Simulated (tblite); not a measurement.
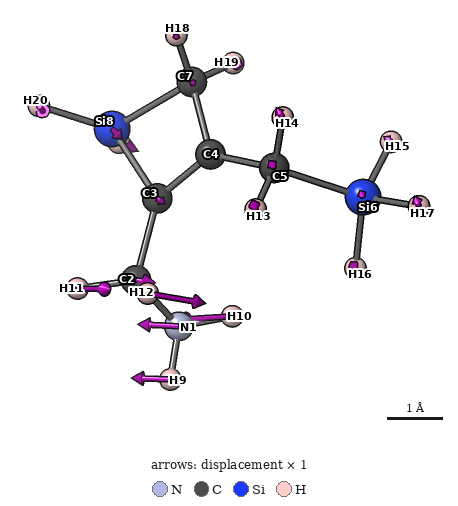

A relaxation of C₅H₁₃NSi₂. The starting structure is drawn; purple arrows show the displacements, at their true length. The two geometries are superimposed by the best rigid fit.

A ball-and-stick model, seen at a tilt.

Theory: GFN2-xTB geometry optimisation, gas phase in tblite 0.8.0. 

Which element moves most?

Hydrogen: up to 1.43 Å, against 0.79 Å for nitrogen.

What happened in the run?

An H atom moves most after the best rigid fit: 1.43 Å. Largest moves by element: H 1.43 Å, N 0.79 Å, C 0.40 Å, Si 0.31 Å. Near-neighbour distances that change, for instance: C–C 1.576 → 1.480 Å, C–Si 1.875 → 1.930 Å, C–C 1.564 → 1.511 Å, C–Si 1.860 → 1.911 Å. Among the angles between lasting bonds that change: C–Si–H 113.2° → 119.0°, H–Si–H 116.8° → 111.1°, C–C–Si 129.9° → 135.2°. Among other motions, torsion angles change about C–C by about 60°. The energy falls by 11.9 kcal/mol in 197 geometry steps.

The GFN2-xTB geometry optimisation behind this (21 atoms in its input) took 10 s (wall time) on one thread of Intel Xeon at 2.5 GHz, with a peak memory of 0.18 GiB. The host was shared with other jobs.
